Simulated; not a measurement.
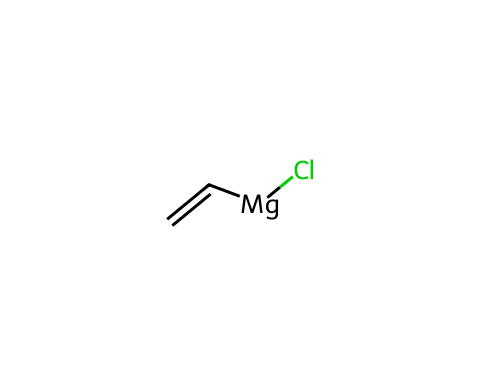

Figure made from data computed with an electronic-structure code.

> Give its SMILES.

C=[CH][Mg][Cl]

> What is the molecular formula?

C2H3ClMg.

> An optimisation with PBE0-D4/def2-TZVP gave a structure of which point group?

Cs. Other conformers may differ.

Timing: the PBE0-D4/def2-TZVP relaxation behind this (7 atoms in its input) took 44 s (wall time) on 2 threads of Arm Neoverse V1. The host was shared with other jobs. The program was a development build.
